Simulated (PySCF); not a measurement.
C5H10ClFSi

```yaml
atoms:
  - { symbol: C, position_ang: [-2.1394, -1.1907, -0.5546] }
  - { symbol: C, position_ang: [-1.9144, 0.1061, -0.4591] }
  - { symbol: C, position_ang: [-0.8385, 0.8313, -1.2007] }
  - { symbol: C, position_ang: [0.1890, 1.4425, -0.2360] }
  - { symbol: Si, position_ang: [1.1399, 0.1623, 0.7948] }
  - { symbol: C, position_ang: [2.0832, -1.0268, -0.4096] }
  - { symbol: F, position_ang: [1.2241, -1.8343, -1.0980] }
  - { symbol: Cl, position_ang: [3.0094, -0.0671, -1.5978] }
  - { symbol: H, position_ang: [-1.5481, -1.8178, -1.2004] }
  - { symbol: H, position_ang: [-2.9216, -1.6789, 0.0018] }
  - { symbol: H, position_ang: [-2.5155, 0.7220, 0.1988] }
  - { symbol: H, position_ang: [-1.2896, 1.6365, -1.7891] }
  - { symbol: H, position_ang: [-0.3429, 0.1482, -1.8908] }
  - { symbol: H, position_ang: [0.8980, 2.0408, -0.8126] }
  - { symbol: H, position_ang: [-0.3239, 2.1309, 0.4386] }
  - { symbol: H, position_ang: [0.2845, -0.7035, 1.6059] }
  - { symbol: H, position_ang: [2.1942, 0.7955, 1.5902] }
  - { symbol: H, position_ang: [2.8028, -1.6906, 0.0773] }
```

Geometry: GFN2-xTB.

These are results of PySCF 2.14.0, PBE0/pcSseg-1, SCF density, gas phase, non-relativistic, not measurements.

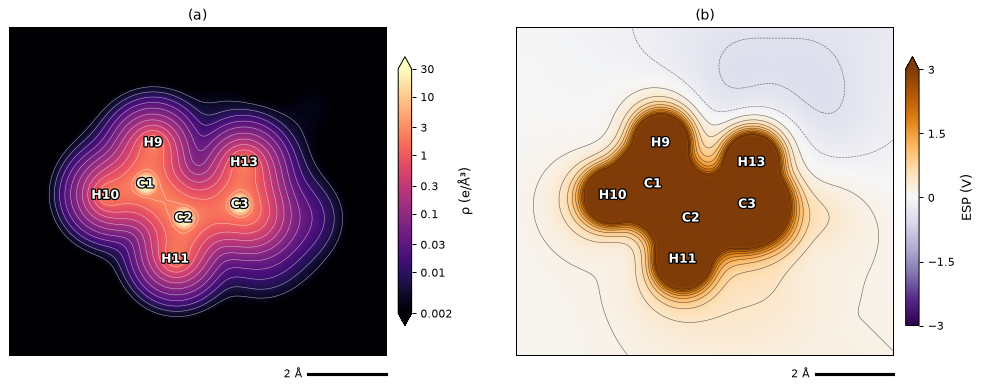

Figure 1. (a) electron density; (b) electrostatic potential on the plane of atoms C1, C2 and H11.

What do the fields say about this system?

Answer.
- The plane passes through C and H nuclei.
- C–C (1.32 Å): the density is about 2.3 e/Å³ at the midpoint.
- C–H (1.08 Å): ρ at the midpoint is about 2 e/Å³.
- C–C (1.49 Å): ρ at the midpoint is about 1.7 e/Å³.
- In this plane, outside the dense part of the molecule, the potential is most negative (−0.5 V) near Cl8, which lies off the plane.

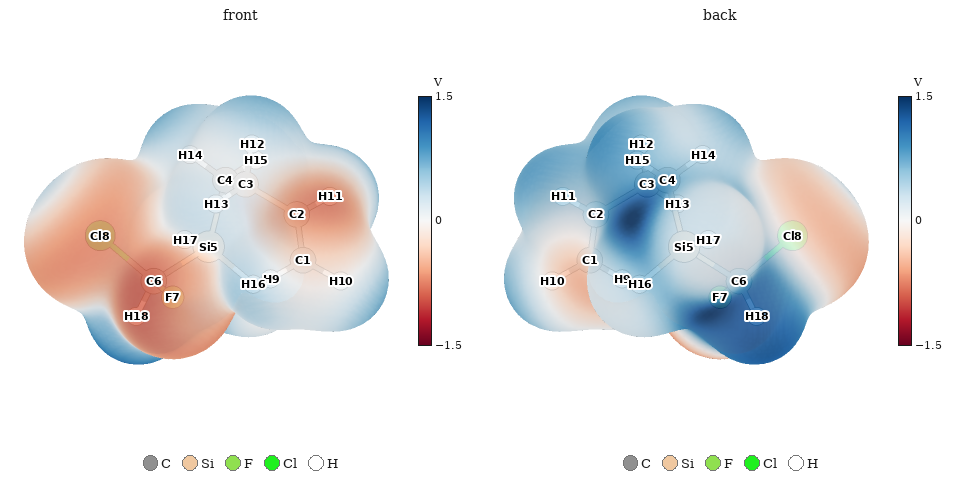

Figure 2. The molecular electrostatic potential painted on the density surface at 0.002 e/bohr³, seen from the front and from behind; the colour scale runs from red (negative) to blue (positive).

Describe the electrostatic potential map.

Answer. The most negative region (about −0.8 V) lies over F7, the most positive (about +1.4 V) over Si5. Cl8 shows a σ-hole: about +0.3 V at the tip opposite its bond, against about −0.4 V on its flanks.

How polar is the molecule by this calculation?

Answer. Its dipole moment is 1.90 D.

Time and hardware: the PBE0/pcSseg-1 NMR shielding run behind this (18 atoms in its input) took 42 s of wall time on one thread of Arm Neoverse V2, with a peak memory of 0.9 GiB. The host was shared, so the time is rough.
